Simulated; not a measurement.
## BiN (model cell, started as CsCl type), mode at q = (0.25, 0.25, -0.5) of 254.5i cm⁻¹, pattern of space group no. 63: energy from the parent against largest atomic shift, fitted and tested on a withheld row

System: BiN (model cell, started as CsCl type), mode at q = (0.25, 0.25, -0.5) of 254.5i cm⁻¹, pattern of space group no. 63, 4 Bi and 4 N in the cell. Cell as run: a = 4.437, b = 5.434, c = 5.434 Å, angles 70.5, 90.0, 90.0°, 8 atoms. From the study “What BiN (model cell, started as CsCl type) distorts into”.

Method: DFT PBEsol, scalar-relativistic, plane waves, PAW. Settings shared by all rows: cutoff 420 eV, Methfessel-Paxton occupations, smearing width 0.2 eV. Each path keeps the symmetry of its pattern, so a lower phase may lie along a pattern not tried. Spin-orbit coupling is left out, which can matter for the heavy elements here. A phonon run warned that its eigensolver left some bands unconverged in a pass. The starting cell was built on a prototype and not taken from a measurement, so the phase need not exist.

The table, with one value held back:

```csv
largest atomic shift (Å),energy from the parent (meV/atom)
0,0.00
0.04,-1.56
0.08,-5.81
0.14,-16.26
0.22,-33.34
0.32,-47.54
0.45,?
0.6,22.16
```

Q: What energy from the parent should the row at largest atomic shift = 0.45 Å hold? Fit a suitable law to the other rows.

**Law.** Measured from the parent, where it is zero, the energy is expanded in even powers of the amplitude, as for a mode whose two signs are alike. In symbols, E = c2 u² + c4 u⁴ + c6 u⁶, with energy from the parent in meV/atom.

**Fit.** Least squares on 6 rows gives c2 = -926.864, c4 = 5223.95 and c6 = -6884.29.

```
largest atomic shift (Å)  computed      fit  computed − fit
                    0.04     -1.56   -1.470          -0.090
                    0.08     -5.81   -5.720          -0.090
                    0.14    -16.26  -16.212          -0.048
                    0.22    -33.34  -33.403           0.063
                    0.32    -47.54  -47.526          -0.014
                     0.6     22.16   22.159           0.001
```

The quadratic term is negative, so the parent is unstable along this mode; the fit's minimum lies at u = 0.339 Å, 48 meV/atom down.

**Prediction.** At largest atomic shift = 0.45 Å the law predicts -30.641 meV/atom. The computed value is -38.94 meV/atom, 8.299 below the prediction (27.1 % of it). The row lies between fitted rows, so this is an interpolation. The miss is 130 times the rms residual of the fit, 0.062.

So the prediction fails: the law follows the fitted rows but not this one.

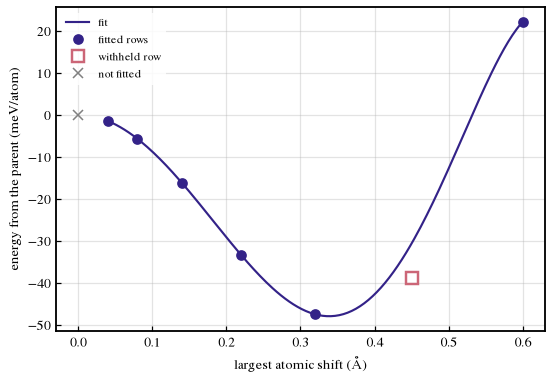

The rows, the fitted law and the withheld row.

Wall times in the study that this comes from, which may hold more runs than are used here (PBEsol, BiN, cutoff 420 eV), all on 4 threads of Arm Neoverse V2, shared host:

| run | atoms | k-mesh | q-mesh | runs | wall time |
| --- | --- | --- | --- | --- | --- |
| SCF | 2 | 6×6×6 | – | 1 | 0.33 s |
| cell relaxation | 2 | 6×6×6 | – | 1 | 1.3 s |
| cell relaxation | 2 | 14×14×14 | – | 1 | 3.5 s |
| cell relaxation | 2 | 16×16×16 | – | 1 | 4.6 s |
| DFPT phonons | 2 | 16×16×16 | – | 1 | 12 s |
| DFPT phonons | 2 | 16×16×16 | 4×4×4 | 1 | 6.1 min |
| SCF | 4 | 14×10×10 | – | 24 | 3.8 to 9.4 s each |
| cell relaxation | 4 | 14×10×10 | – | 3 | 46 s to 7.3 min each |
| cell relaxation | 4 | 6×12×12 | – | 2 | 48 s each |
| DFPT phonons | 4 | 6×12×12 | – | 2 | 64 to 65 s each |
| cell relaxation | 4 | 10×10×14 | – | 1 | 19 s |
| DFPT phonons | 4 | 10×10×14 | – | 1 | 1.9 min |
| SCF | 8 | 8×8×8 | – | 8 | 6.9 to 7.6 s each |

[Logs are printed without paths, hosts, clocks, repeated set-up lines and the standing remarks that a program may print on its own settings, such as how far it seeks lower states.]

[Hosts, paths, dates, database ids (printed as entryN), source tags and the programs' standing remarks are cut or masked in the printed files.]
